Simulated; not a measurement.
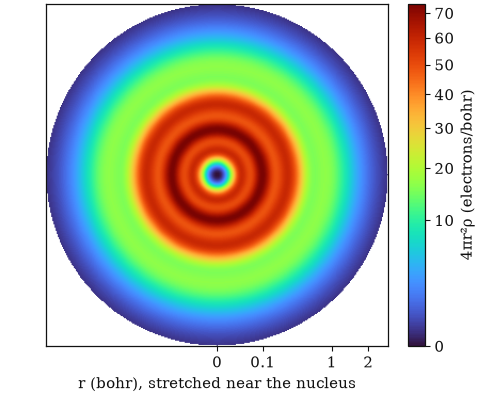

Figure 1. The radial density 4πr²ρ as a disc about the nucleus, with the radius drawn as r to the power 0.4. There are 4 maxima, at r = 0.0224, 0.0984, 0.299 and 0.867 bohr, parted by minima at 0.0442, 0.194 and 0.682 bohr, inside which lie 2.0, 11.2 and 29.1 electrons.

# Run report: Pd (charge +4.5), atomic calculation

Pd with charge +4.5 in the configuration [Kr] 4d5.5 (4d: 3 up, 2.5 down). Computed at this level: scalar-relativistic Kohn-Sham, PBE, spin-polarised, spherical densities, point nucleus (the in-house radial solver).

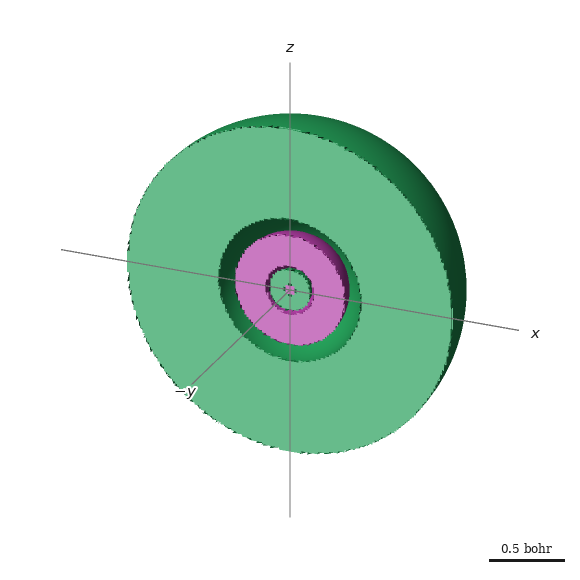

Figure 2. One occupied orbital of up spin is shown. The surface of constant |ψ| that holds about 80 % of the electron is drawn, green where ψ is positive and pink where it is negative, with the half in front of the xz plane cut away and the cut face painted. The radial function comes from the spherical calculation and is multiplied by a real spherical harmonic; the overall sign is chosen so that the largest lobe of P(r) is positive; at the scalar-relativistic level it is the large component. It is 4s of up spin. It has no angular node and 3 radial nodes, at r = 0.0401, 0.161 and 0.451 bohr; only the outer 2 can be made out at this scale. The outermost maximum of P² lies at 0.846 bohr, ⟨r⟩ = 0.929 bohr, 90 % of the charge lies within 1.34 bohr, and the eigenvalue is −152.3 eV, with 1 electron in the shell for this spin.

These pictures come from the run below.

**Input file**
```
Z 46
configuration [Kr] 4d3 4d2.5
relativity scalar-relativistic
functional pbe,pbe
spin polarised
nucleus point
c 137.035999084
```

Energies in input and log are in hartree, lengths in bohr.

**The program's output**
```
1s      1   1.0000        -890.65059764
2s      1   1.0000        -132.23993039
2p      1   3.0000        -118.82251645
3s      1   1.0000         -25.92682719
3p      1   3.0000         -21.51725078
3d      1   5.0000         -14.51897867
4s      1   1.0000          -5.59713026
4p      1   3.0000          -4.30648051
4d      1   3.0000          -2.41570853
1s      2   1.0000        -890.65062341
2s      2   1.0000        -132.23597994
2p      2   3.0000        -118.81953084
3s      2   1.0000         -25.92487996
3p      2   3.0000         -21.51501030
3d      2   5.0000         -14.51543367
4s      2   1.0000          -5.58076380
4p      2   3.0000          -4.28953565
4d      2   2.5000          -2.39896780
Etot -5040.589943882326
Ekin 5228.797489341829
Encl -12076.416496013782
Eh 1948.6099979157095
Exc -141.58093512608224
err 1.794422665332597e-09
it 14
```

**Orbitals**

| orbital | occupation | energy (eV) | ⟨r⟩ (bohr) | outer maximum (bohr) |
| --- | --- | --- | --- | --- |
| 1s down | 1 | −24235.8 | 0.03185 | 0.0207 |
| 1s up | 1 | −24235.8 | 0.03185 | 0.0207 |
| 2s up | 1 | −3598.4 | 0.1383 | 0.117 |
| 2s down | 1 | −3598.3 | 0.1383 | 0.117 |
| 2p up | 3 | −3233.3 | 0.1206 | 0.0934 |
| 2p down | 3 | −3233.2 | 0.1206 | 0.0934 |
| 3s up | 1 | −705.505 | 0.3792 | 0.342 |
| 3s down | 1 | −705.452 | 0.3792 | 0.342 |
| 3p up | 3 | −585.514 | 0.3785 | 0.335 |
| 3p down | 3 | −585.453 | 0.3785 | 0.335 |
| 3d up | 5 | −395.082 | 0.3573 | 0.282 |
| 3d down | 5 | −394.985 | 0.3573 | 0.282 |
| 4s up | 1 | −152.306 | 0.9291 | 0.846 |
| 4s down | 1 | −151.860 | 0.9288 | 0.846 |
| 4p up | 3 | −117.185 | 1.007 | 0.900 |
| 4p down | 3 | −116.724 | 1.007 | 0.900 |
| 4d up | 3 | −65.735 | 1.225 | 1.03 |
| 4d down | 2.5 | −65.279 | 1.227 | 1.03 |

**Summary**

```tsv
quantity	value
outcome	converged
total energy	−5040.5899 hartree
kinetic energy	5228.7975 hartree
electron–nucleus energy	−12076.4165 hartree
Hartree energy	1948.6100 hartree
exchange–correlation energy	−141.580935 hartree
radius at density 0.001 e/bohr³	2.86 bohr
SCF iterations	14
hardware	1 CPU thread, shared host
```

The run behind this took 0.16 s of wall time on one thread (processor not recorded).
